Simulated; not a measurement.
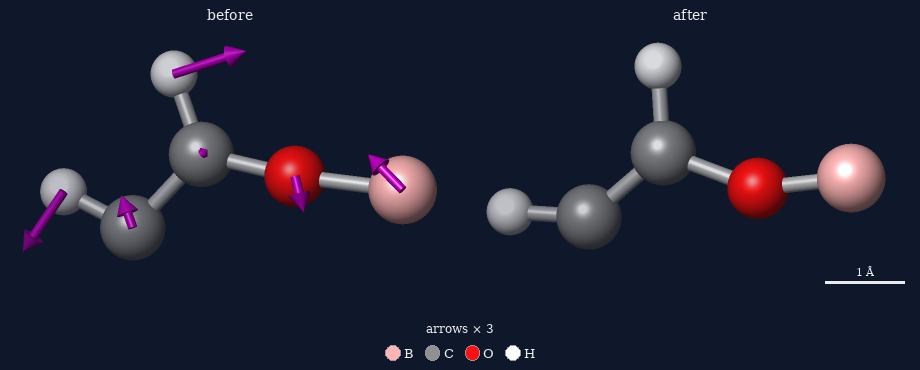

The structure of C$_{2}$H$_{2}$BO (multiplicity 2) before (left) and after (right) a relaxation, at one scale. The purple arrows give the displacements, 3 times their true length.

Style: ball-and-stick. Shown at a tilt.



All numbers below come from an electronic-structure code, UKS PBE-D4/def2-SVP.

Input file:
```yaml
crystal:
  periodic: [false, false, false]
  atoms:
    - {symbol: B, position_ang: [-0.041869, -2.664869, -0.119015]}
    - {symbol: C, position_ang: [-0.833283, 1.017037, 0.030920]}
    - {symbol: C, position_ang: [0.179257, 0.144097, 0.009461]}
    - {symbol: O, position_ang: [0.007769, -1.167204, -0.051669]}
    - {symbol: H, position_ang: [1.171760, 0.602031, 0.046729]}
    - {symbol: H, position_ang: [-0.454194, 2.005650, 0.081267]}
basis:
  gaussian: {orbitals: def2-SVP}
magnetization: {spin_polarized: true, initial_magnetization: 1}
hamiltonian: {xc: pbe, dispersion: d4}
relax: {f_tol: 0.03, max_steps: 250}
```

Launched with:
```bash
dft run in.yaml --threads 2 --pin off --events-out ev --progress --plain --max-ram 4352MiB
```

**What changed between the two?**

The largest move after the best rigid fit is that of H5, 0.35 Å. Largest moves by element: H 0.35 Å, B 0.22 Å, O 0.16 Å, C 0.15 Å. Some distances before and after: B1–O4 1.500 → 1.298 Å, C3–O4 1.324 → 1.383 Å, C2–H6 1.060 → 1.094 Å, C2–C3 1.337 → 1.319 Å. Bond angles that change, for instance: C3–C2–H6 109.8° → 138.2°, B1–O4–C3 174.5° → 155.0°, C2–C3–H5 114.4° → 124.7°. After 14 accepted moves (17 points after the start) the energy has fallen by 104.3 kJ/mol. Largest force component: 6.3 eV/Å at the start, 0.0052 eV/Å at the end. The line search rejected the trial steps at points 12, 14, 16 of the run, counted from 0.

Cost: the run behind this (6 atoms in its input) took 9.5 s of wall time on 2 threads of AMD EPYC 9B45. The host was shared, and the program was a development build.
